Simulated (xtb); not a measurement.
**C2H6CrS2 (SMILES [CH3][Cr]([CH3])(=[S])=[S]): GFN2-xTB**

Wanted: an optimisation with harmonic vibrations of C2H6CrS2. 

The results are computed with xtb 6.7.1.

2 further runs of the same task are left out: 2 set aside as unsound or not needed.

## 1. The molecule

C2H6CrS2 has 11 atoms, charge 0, and is taken as a singlet. As SMILES, `[CH3][Cr]([CH3])(=[S])=[S]`. The shape comes from GFN2-xTB, which is rough for such elements, and wasn't checked as a minimum. The run starts from this shape.

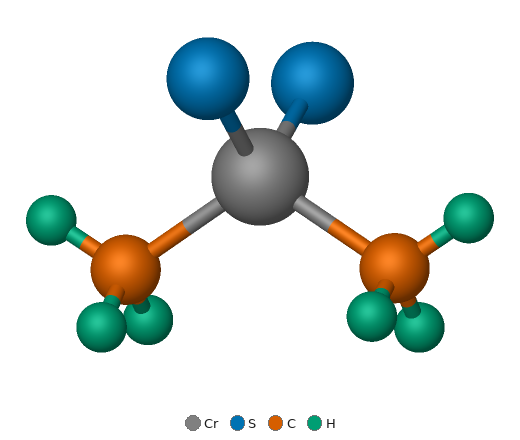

Viewed from a chosen angle; chromium grey, sulfur blue, carbon orange, hydrogen teal.

## 2. An optimisation with harmonic vibrations at GFN2-xTB

Contents of detailed.inp:

```
$chrg 0
$spin 0
$end
```

Contents of input.xyz:

```xyz
11
start
Cr     0.58690     0.00273     0.41052
S      0.53829     0.01554     2.46775
S      2.50333    -0.00085    -0.34109
C     -0.31442     1.71368    -0.22678
H     -1.37101     1.69886     0.07736
H     -0.26819     1.77736    -1.32232
H      0.12634     2.63193     0.17057
C     -0.31066    -1.71663    -0.20940
H     -0.39654    -1.70080    -1.30560
H     -1.31962    -1.79142     0.21812
H      0.22558    -2.63040     0.06088
```

The run is started by

```sh
xtb input.xyz --input detailed.inp --ohess vtight --gfn2 > out.txt
```

The program printed:

```text
* xtb version 6.7.1
   ID    Z sym.   atoms
    1   24 Cr     1
    2   16 S      2, 3
    3    6 C      4, 8
    4    1 H      5-7, 9-11

           -------------------------------------------------
          |                Calculation Setup                |
           -------------------------------------------------

          program call               : xtb input.xyz --input detailed.inp --ohess vtight --gfn2
          coordinate file            : input.xyz
          omp threads                :                     1

           -------------------------------------------------
          |                 G F N 2 - x T B                 |
           -------------------------------------------------

      * Hamiltonian:
        H0-scaling (s, p, d)           1.850000    2.230000    2.230000
        zeta-weighting                 0.500000
      * Dispersion:
        s8                             2.700000
        a1                             0.520000
        a2                             5.000000
        s9                             5.000000
      * Repulsion:
        kExp                           1.500000    1.000000
        rExp                           1.000000
      * Coulomb:
        alpha                          2.000000
        third order                    shell-resolved
        anisotropic                    true
        a3                             3.000000
        a5                             4.000000
        cn-shift                       1.200000
        cn-exp                         4.000000
        max-rad                        5.000000

          ...................................................
          :                      SETUP                      :
          :.................................................:
          :  # basis functions                  44          :
          :  # atomic orbitals                  41          :
          :  # shells                           19          :
          :  # electrons                        32          :
          :  max. iterations                   250          :
          :  Hamiltonian                  GFN2-xTB          :
          :  restarted?                      false          :
          :  GBSA solvation                  false          :
          :  PC potential                    false          :
          :  electronic temp.          300.0000000     K    :
          :  accuracy                    1.0000000          :
          :  -> integral cutoff          0.2500000E+02      :
          :  -> integral neglect         0.1000000E-07      :
          :  -> SCF convergence          0.1000000E-05 Eh   :
          :  -> wf. convergence          0.1000000E-03 e    :
          :  Broyden damping             0.4000000          :
          :  net charge                          0          :
          :  unpaired electrons                  0          :
          ...................................................

 iter      E             dE          RMSdq      gap      omega  full diag
   1    -11.1336154 -0.111336E+02  0.177E+01    0.27       0.0  T
   2     -8.4591216  0.267449E+01  0.224E+01    9.61       1.0  T
   3    -11.4318788 -0.297276E+01  0.160E+01    5.55       1.0  T
[... 16 lines of this table left out ...]
  20    -15.9589407  0.802387E-08  0.799E-04    0.97      37.7  T

   *** convergence criteria satisfied after 20 iterations ***

         #    Occupation            Energy/Eh            Energy/eV
      -------------------------------------------------------------
         1        2.0000           -0.7273453             -19.7921
       ...           ...                  ...                  ...
        10        2.0000           -0.4227629             -11.5040
        11        2.0000           -0.4201362             -11.4325
        12        2.0000           -0.4121454             -11.2150
[... 8 lines of this table left out ...]
        21                         -0.2752939              -7.4911
       ...                                ...                  ...
        41                          1.5638452              42.5544
      -------------------------------------------------------------
                  HL-Gap            0.0355870 Eh            0.9684 eV
             Fermi-level           -0.3716194 Eh          -10.1123 eV

 SCC (total)                   0 d,  0 h,  0 min,  0.011 sec
 SCC setup                      ...        0 min,  0.000 sec (  0.678%)
 Dispersion                     ...        0 min,  0.000 sec (  0.415%)
 classical contributions        ...        0 min,  0.000 sec (  0.082%)
 integral evaluation            ...        0 min,  0.001 sec ( 10.861%)
 iterations                     ...        0 min,  0.007 sec ( 67.865%)
 molecular gradient             ...        0 min,  0.002 sec ( 19.365%)
 printout                       ...        0 min,  0.000 sec (  0.612%)

[... 3 lines left out ...]
         :: total energy             -15.815069379791 Eh    ::
[... 32 lines left out ...]
          :   energy convergence         0.1000000E-06 Eh   :
          :   grad. convergence          0.2000000E-03 Eh/α :
[... 26 lines left out ...]
 * total energy  :   -15.8150694 Eh     change       -0.1016553E-07 Eh
[... 16 lines left out ...]
 * total energy  :   -15.8150705 Eh     change       -0.1081708E-05 Eh
[... 16 lines left out ...]
 * total energy  :   -15.8150716 Eh     change       -0.1112358E-05 Eh
[... 16 lines left out ...]
 * total energy  :   -15.8150729 Eh     change       -0.1273538E-05 Eh
[... 16 lines left out ...]
 * total energy  :   -15.8150739 Eh     change       -0.1040226E-05 Eh
[... 16 lines left out ...]
 * total energy  :   -15.8150747 Eh     change       -0.8480873E-06 Eh
[... 16 lines left out ...]
 * total energy  :   -15.8150757 Eh     change       -0.9118031E-06 Eh
[... 16 lines left out ...]
 * total energy  :   -15.8150767 Eh     change       -0.9951449E-06 Eh
[... 16 lines left out ...]
 * total energy  :   -15.8150776 Eh     change       -0.9418664E-06 Eh
[... 16 lines left out ...]
 * total energy  :   -15.8150783 Eh     change       -0.6839189E-06 Eh
[... 18 lines left out ...]
 * total energy  :   -15.8150787 Eh     change       -0.4564547E-06 Eh
[... 18 lines left out ...]
 * total energy  :   -15.8150791 Eh     change       -0.3884810E-06 Eh
[... 17 lines left out ...]
 * total energy  :   -15.8150795 Eh     change       -0.3875078E-06 Eh
[... 17 lines left out ...]
 * total energy  :   -15.8150798 Eh     change       -0.3375860E-06 Eh
[... 17 lines left out ...]
 * total energy  :   -15.8150801 Eh     change       -0.2674171E-06 Eh
[... 17 lines left out ...]
 * total energy  :   -15.8150803 Eh     change       -0.2203511E-06 Eh
[... 17 lines left out ...]
 * total energy  :   -15.8150805 Eh     change       -0.2003564E-06 Eh
[... 17 lines left out ...]
 * total energy  :   -15.8150807 Eh     change       -0.2043581E-06 Eh
[... 17 lines left out ...]
 * total energy  :   -15.8150809 Eh     change       -0.2077122E-06 Eh
[... 18 lines left out ...]
 * total energy  :   -15.8150812 Eh     change       -0.2248291E-06 Eh
[... 29 lines left out ...]
 * total energy  :   -15.8150814 Eh     change       -0.2027444E-06 Eh
[... 17 lines left out ...]
 * total energy  :   -15.8150815 Eh     change       -0.7859167E-07 Eh
[... 4 lines left out ...]
   *** GEOMETRY OPTIMIZATION CONVERGED AFTER 22 ITERATIONS ***
[... 2 lines left out ...]
 total energy gain   :        -0.0000121 Eh       -0.0076 kcal/mol
[... 15 lines left out ...]
 final structure:
[... 35 lines left out ...]
          |                Final Singlepoint                |
[... 18 lines left out ...]
          :  -> SCF convergence          0.1000000E-05 Eh   :
          :  -> wf. convergence          0.1000000E-03 e    :
[... 10 lines left out ...]
   *** convergence criteria satisfied after 3 iterations ***
[... 28 lines left out ...]
         :: total energy             -15.815081456522 Eh    ::
[... 23 lines left out ...]
writing file <hessian>, containing the non-mass-weighted Hessian matrix in atomic units (Eₕ/Bohr²).
[... 65 lines left out ...]
molecular dipole:
[... 30 lines left out ...]
 * 2 distinct bonds (by element types)

   Z      Z             #   av. dist./Å        max./Å        min./Å
   1 H    6 C           6     1.0970913     1.0991219     1.0934867
  16 S   24 Cr          2     2.0582605     2.0582681     2.0582528

           -------------------------------------------------
          |               Frequency Printout                |
           -------------------------------------------------
 projected vibrational frequencies (cm⁻¹)
eigval :       -0.00    -0.00     0.00     0.00     0.00     0.00
eigval :       67.34    88.79   130.81   134.20   148.14   153.48
eigval :      160.42   431.10   466.95   525.57   544.45   550.70
eigval :      586.25   592.67   647.03  1260.00  1263.88  1433.41
eigval :     1440.72  1460.17  1462.32  2903.32  2908.23  2909.24
eigval :     2913.02  2969.63  2974.05
 reduced masses (amu)
    1:      8.24    2:     12.06    3:     17.15    4:     15.51    5:      3.77    6:      7.35
    7:      1.03    8:      1.02    9:      3.05   10:      3.52   11:      6.25   12:      3.64
   13:     10.21   14:      5.25   15:      1.59   16:      4.53   17:      2.07   18:      2.50
   19:      1.20   20:      1.57   21:      2.72   22:      1.19   23:      1.19   24:      1.08
   25:      1.07   26:      1.07   27:      1.07   28:      1.06   29:      1.08   30:      1.09
   31:      1.07   32:      1.06   33:      1.07
 IR intensities (km·mol⁻¹)
    1:      0.76    2:      0.33    3:      0.28    4:      0.77    5:      5.33    6:      1.97
    7:      0.01    8:      1.16    9:      3.79   10:      0.00   11:      2.96   12:      1.02
   13:      1.95   14:      4.47   15:      9.50   16:      0.41   17:     10.52   18:     24.69
   19:      0.71   20:     72.97   21:     77.26   22:     52.01   23:     35.56   24:     19.06
   25:      0.60   26:      0.00   27:      6.29   28:     12.90   29:     21.29   30:      2.82
   31:     19.82   32:      8.10   33:     10.00
 Raman intensities (Ä⁴*amu⁻¹)
    1:      0.00    2:      0.00    3:      0.00    4:      0.00    5:      0.00    6:      0.00
    7:      0.00    8:      0.00    9:      0.00   10:      0.00   11:      0.00   12:      0.00
   13:      0.00   14:      0.00   15:      0.00   16:      0.00   17:      0.00   18:      0.00
   19:      0.00   20:      0.00   21:      0.00   22:      0.00   23:      0.00   24:      0.00
   25:      0.00   26:      0.00   27:      0.00   28:      0.00   29:      0.00   30:      0.00
Molecule has the following symmetry elements: (C2)
It seems to be the C2 point group
   31:      0.00   32:      0.00   33:      0.00
 output can be read by thermo (or use thermo option).
 writing <g98.out> molden fake output.
 recommended (thermochemical) frequency scaling factor: 1.0
           -------------------------------------------------
          |             Thermodynamic Functions             |
           -------------------------------------------------

c2  symmetry found (for desy threshold:  0.10E+00) used in thermo

          ...................................................
          :                      SETUP                      :
          :.................................................:
          :  # frequencies                          27      :
          :  # imaginary freq.                       0      :
          :  linear?                             false      :
          :  only rotor calc.                    false      :
          :  symmetry                               c2      :
          :  rotational number                       2      :
          :  scaling factor                  1.0000000      :
          :  rotor cutoff                   50.0000000 cm⁻¹ :
          :  imag. cutoff                  -20.0000000 cm⁻¹ :
          :.................................................:

    mode    ω/cm⁻¹     T·S(HO)/kcal·mol⁻¹    T·S(FR)/kcal·mol⁻¹   T·S(vib)
   ------------------------------------------------------------------------
       1     67.34    -1.26110 ( 76.69%)    -0.96809 ( 23.31%)    -1.19279
       2     88.79    -1.09912 ( 90.86%)    -0.88621 (  9.14%)    -1.07967
       3    130.81    -0.87478 ( 97.91%)    -0.77149 (  2.09%)    -0.87262
       4    134.20    -0.86013 ( 98.11%)    -0.76392 (  1.89%)    -0.85831
       5    148.14    -0.80379 ( 98.72%)    -0.73466 (  1.28%)    -0.80291
       6    153.48    -0.78372 ( 98.89%)    -0.72418 (  1.11%)    -0.78306
       7    160.42    -0.75876 ( 99.06%)    -0.71109 (  0.94%)    -0.75831
   ------------------------------------------------------------------------

   temp. (K)  partition function   enthalpy   heat capacity  entropy
                                   cal/mol     cal/K/mol   cal/K/mol   J/K/mol
 298.15  VIB   615.                 4047.206     23.027     26.022
         ROT  0.165E+06              888.727      2.981     26.856
         INT  0.102E+09             4935.933     26.008     52.878
         TR   0.541E+26             1481.212      4.968     40.850
         TOT                        6417.1454    30.9758    93.7280   392.1581

       T/K    H(0)-H(T)+PV         H(T)/Eh          T*S/Eh         G(T)/Eh
   ------------------------------------------------------------------------
    298.15    0.102264E-01    0.811364E-01    0.445332E-01    0.366031E-01
   ------------------------------------------------------------------------

         :::::::::::::::::::::::::::::::::::::::::::::::::::::
         ::                  THERMODYNAMIC                  ::
         :::::::::::::::::::::::::::::::::::::::::::::::::::::
         :: total free energy         -15.778478317360 Eh   ::
         ::.................................................::
         :: total energy              -15.815081456628 Eh   ::
         :: zero point energy           0.070909985716 Eh   ::
         :: G(RRHO) w/o ZPVE           -0.034306846448 Eh   ::
         :: G(RRHO) contrib.            0.036603139268 Eh   ::
         :::::::::::::::::::::::::::::::::::::::::::::::::::::

optimized geometry written to: xtbopt.xyz

           -------------------------------------------------
          | TOTAL ENERGY              -15.815081456628 Eh   |
          | TOTAL ENTHALPY            -15.733945098730 Eh   |
          | TOTAL FREE ENERGY         -15.778478317360 Eh   |
          | GRADIENT NORM               0.000024472052 Eh/α |
          | HOMO-LUMO GAP               0.967420679813 eV   |
           -------------------------------------------------

------------------------------------------------------------------------
------------------------------------------------------------------------
 total:
 * wall-time:     0 d,  0 h,  0 min,  0.608 sec
 *  cpu-time:     0 d,  0 h,  0 min,  0.605 sec
 * ratio c/w:     0.995 speedup
 SCF:
 * wall-time:     0 d,  0 h,  0 min,  0.011 sec
 *  cpu-time:     0 d,  0 h,  0 min,  0.011 sec
 * ratio c/w:     0.998 speedup
 ANC optimizer:
 * wall-time:     0 d,  0 h,  0 min,  0.147 sec
 *  cpu-time:     0 d,  0 h,  0 min,  0.144 sec
 * ratio c/w:     0.983 speedup
 analytical hessian:
 * wall-time:     0 d,  0 h,  0 min,  0.441 sec
 *  cpu-time:     0 d,  0 h,  0 min,  0.441 sec
 * ratio c/w:     0.999 speedup
```

Standard error:

```text
normal termination of xtb
```

It also wrote xtbopt.xyz:

```text
11
 energy: -15.815081456522 gnorm: 0.000024480658 xtb: 6.7.1 (unknown-commit)
Cr           0.58522797817038        0.00269465263923        0.40749467044891
S            0.54072091528719        0.00440327477542        2.46528059999887
S            2.49988080386755        0.00951588119566       -0.34779469262185
C           -0.31984237292248        1.71621435627771       -0.21904361923669
H           -1.36422412604962        1.72483429891671        0.12339046200939
H           -0.31274823220323        1.76142959495288       -1.31675636616611
H            0.14978425166446        2.63330053263689        0.14717733146162
C           -0.30567781956766       -1.71906691955424       -0.21675832922862
H           -0.34198387192807       -1.73581649778757       -1.31510849298852
H           -1.33427898338674       -1.76578697463665        0.16658827083783
H            0.20314145710313       -2.63172219939858        0.10554016548517
```

Run time: 0.62 s. Hardware: 1 thread of Arm Neoverse V1, shared host.

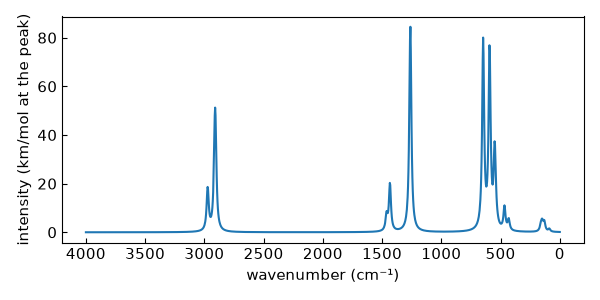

Harmonic infrared spectrum, unscaled, lines broadened by 10 cm⁻¹.

## 3. Outcome

Level: GFN2-xTB.

| quantity | value |
| --- | --- |
| total energy at the end | -15.81508 Eh |
| dipole moment | 5.25 D |
| HOMO energy | -10.60 eV |
| LUMO energy | -9.63 eV |
| HOMO–LUMO gap | 0.97 eV |
| dispersion energy | -23.28 kJ/mol |
| mean polarisability (D4 model) | 103.4 bohr³ |
| lowest harmonic wavenumber | 67 cm⁻¹ |
| highest harmonic wavenumber | 2974 cm⁻¹ |
| zero-point energy | 186.2 kJ/mol |

**Reading.** At the final geometry: Bond lengths: Cr1–S2 2.058 Å, Cr1–S3 2.058 Å, Cr1–C4 2.037 Å, Cr1–C8 2.037 Å, C4–H5 1.099 Å, C4–H6 1.099 Å, C4–H7 1.093 Å, C8–H9 1.099 Å, C8–H10 1.099 Å, C8–H11 1.093 Å. Some angles: S2–Cr1–S3 112.8°, S2–Cr1–C4 107.3°, S2–Cr1–C8 107.3°, S3–Cr1–C4 107.3°, S3–Cr1–C8 107.3°, C4–Cr1–C8 115.0°, Cr1–C4–H5 109.5°, Cr1–C4–H6 109.8°, Cr1–C4–H7 114.3°, Cr1–C8–H9 109.5°. All 27 modes are real, so the shape is a minimum at this level. Mulliken charges run from -0.24 on S2 to +0.50 on Cr1.
